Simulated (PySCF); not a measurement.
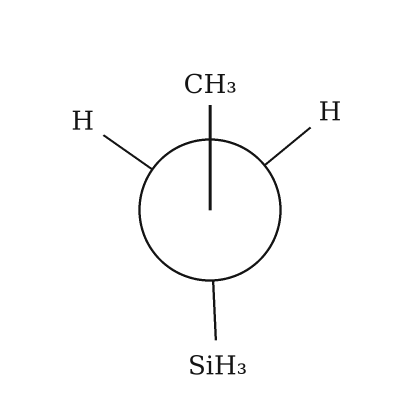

A Newman projection along the S–Ge bond, sulfur in front; angles are drawn as computed, but eclipsed bonds slightly apart. Geometry: a distorted geometry made from a computed GFN2-xTB structure, not a minimum.

Q: Which molecule is it?

A: CH8GeSSi, C[S][GeH2][SiH3]

Q: What is the torsion angle from the front CH3 to the back SiH3? The sign is positive where the front bond must turn clockwise to cover the back bond.

A: 177°, antiperiplanar (anti).

The PBE0/pcSseg-1 NMR shielding run behind this (12 atoms in its input) took 13 s on one thread (processor not recorded).
